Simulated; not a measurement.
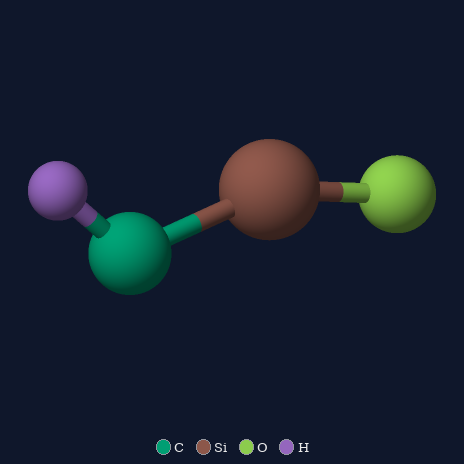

Charge 0, doublet. The geometry was computed by an optimisation with PBE0-D4/def2-TZVP. No frequency run is at hand to confirm it as a minimum. Level of theory: UKS PBE0-D4/def2-TZVPP.

Computed properties:

The species is CHOSi (`[CH]=[Si]=O`).
- HOMO energy (Kohn–Sham orbital): −7.60 eV
- ⟨S²⟩ of the determinant: 0.766

Time and hardware: the PBE0-D4/def2-TZVPP run behind this (4 atoms in its input) took 3.2 s on 2 threads of Arm Neoverse V2. The host was shared, so the time is rough. The program was a development build.
